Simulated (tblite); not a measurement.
**B3NH5SF (SMILES BBSB(N)F), step by step**

Wanted: a single-point energy (IPEA1-xTB), then a single-point energy (IPEA1-xTB), then the energy (IPEA1-xTB), then a single-point energy (IPEA1-xTB), then the energy (IPEA1-xTB), then the energy (IPEA1-xTB), then the energy (IPEA1-xTB) of B3NH5SF. The setting varied is the dielectric constant. 

The calculation is run with tblite 0.8.0.

5 further runs of the same task are left out: 1 that didn't finish, 4 set aside as unsound or not needed.

## 1. The structure to begin with

B3NH5SF has 11 atoms, charge 0, and is taken as a singlet. SMILES: `BBSB(N)F`. The shape comes from a force field and isn't a relaxed structure. This is one conformer, not always the lowest.

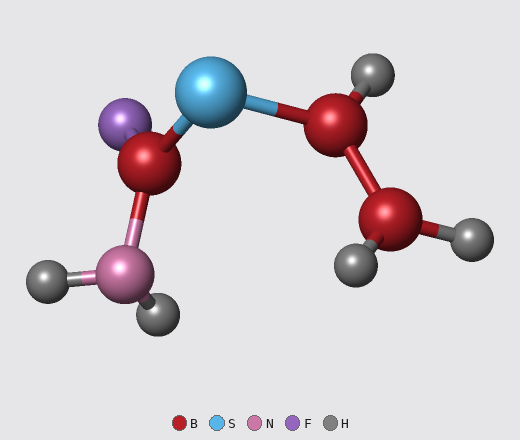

Viewed from a chosen angle; boron red, sulfur blue, nitrogen pink, fluorine purple, hydrogen grey.

## 2. A single-point energy at IPEA1-xTB (ddCPCM ε = 1.5) (run 1)

calc.py reads:

```python
import json
import numpy as np
from tblite.interface import Calculator
from tblite.interface import symbols_to_numbers

geometry = """
B      0.586200     0.548000    -2.010900
B      0.884400     1.177900    -0.514100
S      1.554100     0.038600     0.795900
B     -0.051100    -0.379100     1.462300
N     -0.882700    -1.580700     0.871000
F     -0.716300     0.426000     2.513100
H      0.132500     1.317100    -2.847400
H      0.746800    -0.533000    -2.272900
H      0.720000     2.341200    -0.230200
H     -1.789000    -1.203600     0.547000
H     -1.119700    -2.209600     1.706800
"""
lines = [l.split() for l in geometry.strip().splitlines()]
symbols = [l[0] for l in lines]
numbers = np.array(symbols_to_numbers(symbols))
positions = np.array([l[1:4] for l in lines], float) / 0.52917721

calculator = Calculator("IPEA1-xTB", numbers, positions, charge=0, uhf=0)
calculator.add("ddX-solvation", 1.5, "cpcm")
wfn = calculator.singlepoint()

print(f"Total energy: {wfn.get('energy'):.8f} Eh")
eps = np.atleast_2d(wfn.get("orbital-energies")) * 27.211386
occ = np.atleast_2d(wfn.get("orbital-occupations"))
filled = occ.sum(axis=0) if eps.shape[0] == 1 else occ[0]
homo = np.nonzero(filled > 0.5)[0].max()
print(f"HOMO {eps[0, homo]:.4f} eV")
if homo + 1 < eps.shape[1]:
    print(f"LUMO {eps[0, homo + 1]:.4f} eV, gap {eps[0, homo + 1] - eps[0, homo]:.4f} eV")
mu = wfn.get("dipole") * 2.541746
print(f"Dipole moment: {np.linalg.norm(mu):.4f} D, components " + " ".join(f"{c:.4f}" for c in mu))
q = wfn.get("charges")
print("Charges:", " ".join(f"{s}{i + 1}={c:+.4f}" for i, (s, c) in enumerate(zip(symbols, q))))
out = {k: np.asarray(wfn.get(k)).tolist() for k in ("energy", "gradient", "charges", "dipole", "orbital-energies", "orbital-occupations")}
out.update(symbols=symbols, positions=(positions * 0.529177210903).tolist())
json.dump(out, open("results.json", "w"))
```

Run with:

```sh
$ python calc.py
```

What it wrote:

```text
------------------------------------------------------------
  cycle        total energy    energy error   density error
------------------------------------------------------------
      1     -20.07866069439  -2.0255944E+01   5.6467064E-01
      2     -20.39087769587  -3.1221700E-01   3.3781223E-01
      3     -20.46288841356  -7.2010718E-02   2.0006477E-01
      4     -20.51645308496  -5.3564671E-02   2.2919753E-02
      5     -20.51701843634  -5.6535138E-04   7.0952551E-03
      6     -20.51709860307  -8.0166726E-05   3.1024463E-03
      7     -20.51711716324  -1.8560175E-05   1.5943199E-03
      8     -20.51711819645  -1.0332052E-06   3.9699279E-04
      9     -20.51711891573  -7.1928517E-07   8.2647241E-05
     10     -20.51711892490  -9.1651522E-09   2.6677679E-05
     11     -20.51711892587  -9.7584874E-10   7.9957094E-06
------------------------------------------------------------

 total:                                   0.314 sec
Total energy: -20.51711893 Eh
HOMO -12.0135 eV
LUMO -11.2785 eV, gap 0.7350 eV
Dipole moment: 2.0895 D, components -1.8986 -0.8724 0.0097
Charges: B1=-0.0240 B2=+0.0404 S3=-0.0720 B4=+0.2188 N5=-0.3444 F6=-0.1847 H7=-0.0052 H8=+0.0053 H9=-0.0017 H10=+0.1849 H11=+0.1826
```

It took 0.6 s on 1 thread of Intel Xeon at 2.70GHz, shared host.

## 3. The energy at IPEA1-xTB (ddCPCM ε = 2) (run 2)

run.py reads:

```python
import json
import numpy as np
from tblite.interface import Calculator
from tblite.interface import symbols_to_numbers

geometry = """
B      0.586200     0.548000    -2.010900
B      0.884400     1.177900    -0.514100
S      1.554100     0.038600     0.795900
B     -0.051100    -0.379100     1.462300
N     -0.882700    -1.580700     0.871000
F     -0.716300     0.426000     2.513100
H      0.132500     1.317100    -2.847400
H      0.746800    -0.533000    -2.272900
H      0.720000     2.341200    -0.230200
H     -1.789000    -1.203600     0.547000
H     -1.119700    -2.209600     1.706800
"""
lines = [l.split() for l in geometry.strip().splitlines()]
symbols = [l[0] for l in lines]
numbers = np.array(symbols_to_numbers(symbols))
positions = np.array([l[1:4] for l in lines], float) / 0.52917721

xtb = Calculator("IPEA1-xTB", numbers, positions, charge=0, uhf=0)
xtb.add("ddX-solvation", 2, "cpcm")
sp = xtb.singlepoint()

print(f"Total energy: {sp.get('energy'):.8f} Eh")
eps = np.atleast_2d(sp.get("orbital-energies")) * 27.211386
occ = np.atleast_2d(sp.get("orbital-occupations"))
filled = occ.sum(axis=0) if eps.shape[0] == 1 else occ[0]
homo = np.nonzero(filled > 0.5)[0].max()
print("  MO   occupation   energy/eV")
for i in range(max(0, homo - 4), min(eps.shape[1], homo + 5)):
    print(f"{i + 1:4d} {filled[i]:10.4f} {eps[0, i]:12.4f}")
mu = sp.get("dipole") * 2.541746
print(f"dipole: {np.linalg.norm(mu):.4f} D, components " + " ".join(f"{c:.4f}" for c in mu))
q = sp.get("charges")
print("Charges:", " ".join(f"{s}{i + 1}={c:+.4f}" for i, (s, c) in enumerate(zip(symbols, q))))
out = {k: np.asarray(sp.get(k)).tolist() for k in ("energy", "gradient", "charges", "dipole", "orbital-energies", "orbital-occupations")}
out.update(symbols=symbols, positions=(positions * 0.529177210903).tolist())
json.dump(out, open("results.json", "w"))
```

Run with:

```sh
$ python run.py
```

What it wrote:

```text
------------------------------------------------------------
  cycle        total energy    energy error   density error
------------------------------------------------------------
      1     -20.08121854674  -2.0258502E+01   5.6467064E-01
      2     -20.40108735262  -3.1986881E-01   3.3280528E-01
      3     -20.46565151545  -6.4564163E-02   1.9740458E-01
      4     -20.51691153598  -5.1260021E-02   2.0818703E-02
      5     -20.51751940538  -6.0786940E-04   6.6294106E-03
      6     -20.51760636747  -8.6962096E-05   2.7293809E-03
      7     -20.51761899218  -1.2624710E-05   1.3442403E-03
      8     -20.51761928572  -2.9354013E-07   3.8961705E-04
      9     -20.51762001492  -7.2919359E-07   5.3569162E-05
     10     -20.51762001915  -4.2378616E-09   2.8717789E-05
     11     -20.51762002006  -9.0539132E-10   1.0138654E-05
------------------------------------------------------------

 total:                                   0.330 sec
Total energy: -20.51762002 Eh
  MO   occupation   energy/eV
  12     2.0000     -14.5901
  13     2.0000     -14.3896
  14     2.0000     -13.9869
  15     2.0000     -12.6564
  16     2.0000     -12.0188
  17     0.0000     -11.2815
  18     0.0000      -8.2529
  19     0.0000      -6.8175
  20     0.0000      -6.4104
dipole: 2.1337 D, components -1.9309 -0.9079 0.0087
Charges: B1=-0.0240 B2=+0.0402 S3=-0.0739 B4=+0.2187 N5=-0.3444 F6=-0.1875 H7=-0.0054 H8=+0.0049 H9=-0.0018 H10=+0.1877 H11=+0.1855
```

Wall time 0.58 s (1 thread of Intel Xeon at 2.70GHz, shared host).

Run 3 isn't shown in full; the table further down has it.

## 4. A single-point energy at IPEA1-xTB (ddCPCM ε = 8) (run 4)

script.py reads:

```python
import json
import numpy as np
from tblite.interface import Calculator

symbols = ["B", "B", "S", "B", "N", "F", "H", "H", "H", "H", "H"]
numbers = np.array([5, 5, 16, 5, 7, 9, 1, 1, 1, 1, 1])
positions = np.array([
    [0.586200, 0.548000, -2.010900],
    [0.884400, 1.177900, -0.514100],
    [1.554100, 0.038600, 0.795900],
    [-0.051100, -0.379100, 1.462300],
    [-0.882700, -1.580700, 0.871000],
    [-0.716300, 0.426000, 2.513100],
    [0.132500, 1.317100, -2.847400],
    [0.746800, -0.533000, -2.272900],
    [0.720000, 2.341200, -0.230200],
    [-1.789000, -1.203600, 0.547000],
    [-1.119700, -2.209600, 1.706800],
]) / 0.5291772

tb = Calculator("IPEA1-xTB", numbers, positions, charge=0, uhf=0)
tb.add("ddX-solvation", 8, "cpcm")
result = tb.singlepoint()

print(f"Energy: {result.get('energy') * 627.5095:.8f} kcal/mol")
eps = np.atleast_2d(result.get("orbital-energies")) * 27.211386
occ = np.atleast_2d(result.get("orbital-occupations"))
filled = occ.sum(axis=0) if eps.shape[0] == 1 else occ[0]
homo = np.nonzero(filled > 0.5)[0].max()
print("  MO   occupation   energy/eV")
for i in range(max(0, homo - 4), min(eps.shape[1], homo + 5)):
    print(f"{i + 1:4d} {filled[i]:10.4f} {eps[0, i]:12.4f}")
mu = result.get("dipole") * 2.541746
print(f"|mu|: {np.linalg.norm(mu):.4f} D, components " + " ".join(f"{c:.4f}" for c in mu))
q = result.get("charges")
print("Charges:", " ".join(f"{s}{i + 1}={c:+.4f}" for i, (s, c) in enumerate(zip(symbols, q))))
out = {k: np.asarray(result.get(k)).tolist() for k in ("energy", "gradient", "charges", "dipole", "orbital-energies", "orbital-occupations")}
out.update(symbols=symbols, positions=(positions * 0.529177210903).tolist())
json.dump(out, open("results.json", "w"))
```

Run with:

```sh
$ python script.py
```

What it wrote:

```text
------------------------------------------------------------
  cycle        total energy    energy error   density error
------------------------------------------------------------
      1     -20.08697368661  -2.0264257E+01   5.6467064E-01
      2     -20.41916004197  -3.3218636E-01   3.2376950E-01
      3     -20.47106804040  -5.1907998E-02   1.9251163E-01
      4     -20.51769551626  -4.6627476E-02   1.9067972E-02
      5     -20.51860120491  -9.0568865E-04   7.7424785E-03
      6     -20.51884800124  -2.4679633E-04   1.9475304E-03
      7     -20.51884992320  -1.9219528E-06   9.9510332E-04
      8     -20.51885095738  -1.0341852E-06   1.6880837E-04
      9     -20.51885103479  -7.7406838E-08   4.0123093E-05
     10     -20.51885103822  -3.4256118E-09   2.0890021E-05
     11     -20.51885103889  -6.7070616E-10   4.1918883E-06
------------------------------------------------------------

 total:                                   0.327 sec
Energy: -12875.77395599 kcal/mol
  MO   occupation   energy/eV
  12     2.0000     -14.5981
  13     2.0000     -14.3804
  14     2.0000     -14.0014
  15     2.0000     -12.5645
  16     2.0000     -12.0345
  17     0.0000     -11.2915
  18     0.0000      -8.2405
  19     0.0000      -6.8149
  20     0.0000      -6.4154
|mu|: 2.2527 D, components -2.0169 -1.0033 0.0099
Charges: B1=-0.0241 B2=+0.0394 S3=-0.0788 B4=+0.2184 N5=-0.3441 F6=-0.1945 H7=-0.0058 H8=+0.0041 H9=-0.0022 H10=+0.1948 H11=+0.1928
```

Wall time 0.58 s (1 thread of Intel Xeon at 2.70GHz, shared host).

Runs 5 to 6 aren't shown in full; the table further down has their settings and results.

## 5. The energy at IPEA1-xTB (ddCPCM ε = 80) (run 7)

script.py reads:

```python
"""IPEA1-xTB single point"""
import json
import numpy as np
from tblite.interface import Calculator

symbols = ["B", "B", "S", "B", "N", "F", "H", "H", "H", "H", "H"]
numbers = np.array([5, 5, 16, 5, 7, 9, 1, 1, 1, 1, 1])
positions = np.array([
    [0.586200, 0.548000, -2.010900],
    [0.884400, 1.177900, -0.514100],
    [1.554100, 0.038600, 0.795900],
    [-0.051100, -0.379100, 1.462300],
    [-0.882700, -1.580700, 0.871000],
    [-0.716300, 0.426000, 2.513100],
    [0.132500, 1.317100, -2.847400],
    [0.746800, -0.533000, -2.272900],
    [0.720000, 2.341200, -0.230200],
    [-1.789000, -1.203600, 0.547000],
    [-1.119700, -2.209600, 1.706800],
]) / 0.529177210903  # angstrom to bohr

calculator = Calculator("IPEA1-xTB", numbers, positions, charge=0, uhf=0)
calculator.add("ddX-solvation", 80, "cpcm")
wfn = calculator.singlepoint()

print(f"Energy: {wfn.get('energy') * 627.5095:.8f} kcal/mol")
eps = np.atleast_2d(wfn.get("orbital-energies")) * 27.211386
occ = np.atleast_2d(wfn.get("orbital-occupations"))
filled = occ.sum(axis=0) if eps.shape[0] == 1 else occ[0]
homo = np.nonzero(filled > 0.5)[0].max()
print("  MO   occupation   energy/eV")
for i in range(max(0, homo - 4), min(eps.shape[1], homo + 5)):
    print(f"{i + 1:4d} {filled[i]:10.4f} {eps[0, i]:12.4f}")
mu = wfn.get("dipole") * 2.541746
print(f"|mu|: {np.linalg.norm(mu):.4f} D, components " + " ".join(f"{c:.4f}" for c in mu))
q = wfn.get("charges")
print("Charges:", " ".join(f"{s}{i + 1}={c:+.4f}" for i, (s, c) in enumerate(zip(symbols, q))))
out = {k: np.asarray(wfn.get(k)).tolist() for k in ("energy", "gradient", "charges", "dipole", "orbital-energies", "orbital-occupations")}
out.update(symbols=symbols, positions=(positions * 0.529177210903).tolist())
json.dump(out, open("results.json", "w"))
```

Run with:

```sh
$ python script.py
```

What it wrote:

```text
------------------------------------------------------------
  cycle        total energy    energy error   density error
------------------------------------------------------------
      1     -20.08870026736  -2.0265984E+01   5.6467064E-01
      2     -20.42360793742  -3.3490767E-01   3.2155224E-01
      3     -20.47254203356  -4.8934096E-02   1.9128768E-01
      4     -20.51791587393  -4.5373840E-02   1.9120167E-02
      5     -20.51893663355  -1.0207596E-03   8.3625643E-03
      6     -20.51924776102  -3.1112747E-04   2.0871540E-03
      7     -20.51925282932  -5.0683037E-06   8.7254512E-04
      8     -20.51925293317  -1.0385449E-07   3.0262570E-04
      9     -20.51925312221  -1.8903224E-07   4.3156563E-05
     10     -20.51925312656  -4.3544581E-09   1.9917664E-05
------------------------------------------------------------

 total:                                   0.405 sec
Energy: -12876.02626982 kcal/mol
  MO   occupation   energy/eV
  12     2.0000     -14.6018
  13     2.0000     -14.3769
  14     2.0000     -14.0071
  15     2.0000     -12.5329
  16     2.0000     -12.0406
  17     0.0000     -11.2957
  18     0.0000      -8.2366
  19     0.0000      -6.8150
  20     0.0000      -6.4190
|mu|: 2.2951 D, components -2.0474 -1.0372 0.0115
Charges: B1=-0.0241 B2=+0.0391 S3=-0.0805 B4=+0.2183 N5=-0.3438 F6=-0.1968 H7=-0.0059 H8=+0.0038 H9=-0.0025 H10=+0.1972 H11=+0.1952
```

It took 0.87 s on 1 thread of Intel Xeon at 2.70GHz, shared host.

## 6. Overview of the runs

| run | level | dielectric constant | energy (Eh) | dipole moment (D) | HOMO energy (eV) | LUMO energy (eV) | wall time |
| --- | --- | --- | --- | --- | --- | --- | --- |
| 1 | IPEA1-xTB (ddCPCM ε = 1.5) | 1.5 | -20.517119 | 2.09 | -12.01 | -11.28 | 0.6 s |
| 2 | IPEA1-xTB (ddCPCM ε = 2) | 2 | -20.517620 | 2.13 | -12.02 | -11.28 | 0.58 s |
| 3 | IPEA1-xTB (ddCPCM ε = 4) | 4 | -20.518423 | 2.21 | -12.03 | -11.29 | 0.65 s |
| 4 | IPEA1-xTB (ddCPCM ε = 8) | 8 | -20.518851 | 2.25 | -12.03 | -11.29 | 0.58 s |
| 5 | IPEA1-xTB (ddCPCM ε = 20) | 20 | -20.519117 | 2.28 | -12.04 | -11.29 | 0.62 s |
| 6 | IPEA1-xTB (ddCPCM ε = 40) | 40 | -20.519208 | 2.29 | -12.04 | -11.30 | 0.8 s |
| 7 | IPEA1-xTB (ddCPCM ε = 80) | 80 | -20.519253 | 2.30 | -12.04 | -11.30 | 0.87 s |

## 7. What came out

| quantity | value |
| --- | --- |
| run 7, IPEA1-xTB: total energy | -20.51925 Eh |
| run 7, IPEA1-xTB: dipole moment | 2.30 D |
| run 7, IPEA1-xTB: HOMO energy | -12.04 eV |
| run 7, IPEA1-xTB: LUMO energy | -11.30 eV |
| run 7, IPEA1-xTB: HOMO–LUMO gap | 0.74 eV |
| run 7, IPEA1-xTB: largest force on an atom | 4.613 eV/Å |

Over the runs the total energy spans 0.058 eV. All runs together took 4.7 s, the longest 0.87 s.
